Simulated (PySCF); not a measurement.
C6H12O2Si (SMILES CC(=O)O[C@H]1CC[SiH2]C1)

```xyz
21

C     3.3089   -0.3975   -1.2444
C     2.0147   -0.8190   -0.6116
O     1.8253   -1.8631   -0.0446
O     1.0761    0.1267   -0.7621
C    -0.2211   -0.1491   -0.2309
C    -0.2882    0.1200    1.2733
C    -1.7495   -0.0345    1.7134
Si   -2.7284    0.6920    0.2520
C    -1.2492    0.7238   -0.9411
H     4.0672   -1.1711   -1.0812
H     3.6415    0.5594   -0.8177
H     3.1584   -0.2374   -2.3220
H    -0.4360   -1.2181   -0.4011
H     0.0604    1.1533    1.4473
H     0.3916   -0.5557    1.8135
H    -2.0070   -1.1011    1.8250
H    -1.9511    0.4452    2.6820
H    -3.8483   -0.1874   -0.2043
H    -3.2801    2.0582    0.5074
H    -1.4550    0.3841   -1.9661
H    -0.8570    1.7528   -1.0039
```

Geometry: PBE0-D3(BJ)/def2-SVP.

The calculation used PBE0/pcSseg-1, SCF density, gas phase, non-relativistic (PySCF 2.14.0).

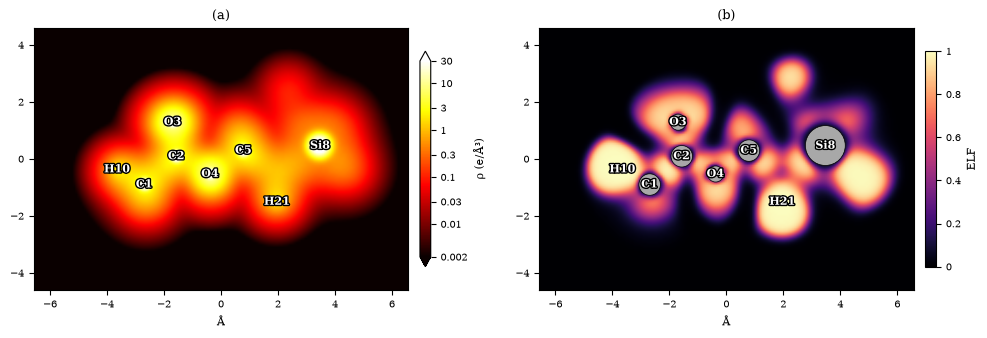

Figure 1. (a) electron density; (b) electron localisation function on the plane of atoms C1, C2 and O4. Grey discs cover the atomic cores in the ELF map.

Interpret the plot.

Atoms in the plane: C, O, Si and H.
C–O (1.20 Å): ρ is about 3.3 e/Å³ halfway; the ELF peaks at about 0.85 between the atoms; a short, multiple covalent bond.
C–C (1.50 Å): ρ is about 1.8 e/Å³ halfway; the ELF peaks at about 0.95 between the atoms; a covalent bond.
C–H (1.10 Å): ρ at the midpoint is about 2 e/Å³; the ELF climbs to about 1 towards the hydrogen, as it does in any bond to H: a covalent bond by its length.
C–O (1.34 Å): the density is about 2.4 e/Å³ at the midpoint; the ELF peaks at about 0.90 between the atoms; a polar covalent bond.
The ELF also peaks beside O4 and O3, away from the bonds: lone-pair regions.

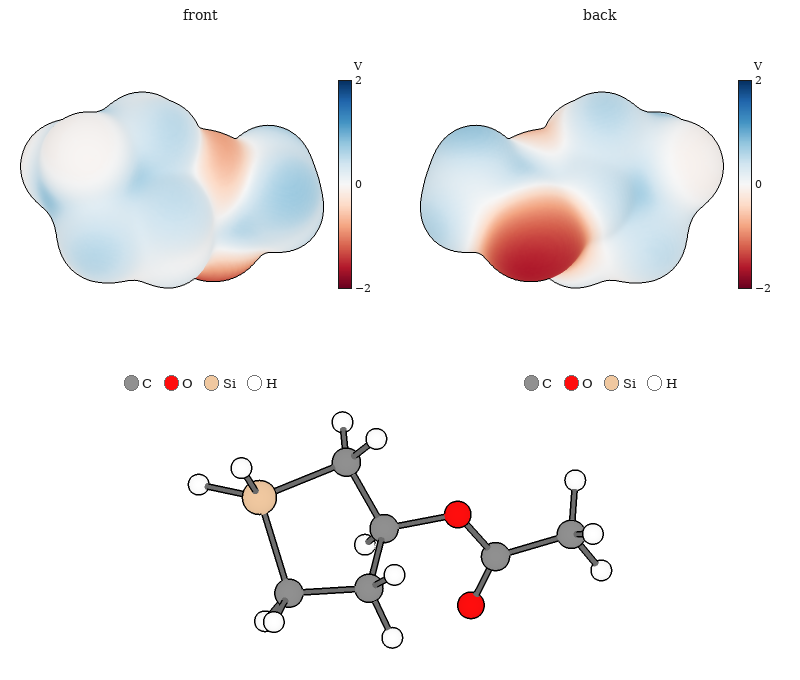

Figure 2. The molecular electrostatic potential painted on the density surface at 0.001 e/bohr³, seen from the front and from behind; the colour scale runs from red (negative) to blue (positive). The bare structure is drawn below in the same view.

Describe the electrostatic potential map.

The most negative region (about −1.6 V) lies over O3, the most positive (about +0.7 V) over Si8, H11 and H12. O3 is a likely acceptor of a hydrogen bond.

How polar is the molecule by this calculation?

Its dipole moment is 1.69 D.

Run time: the PBE0/pcSseg-1 NMR shielding run behind this (21 atoms in its input) needed 1.8 min (wall time) on one thread of Arm Neoverse N1, with a peak memory of 1 GiB. The host was shared with other jobs, which can slow a run.
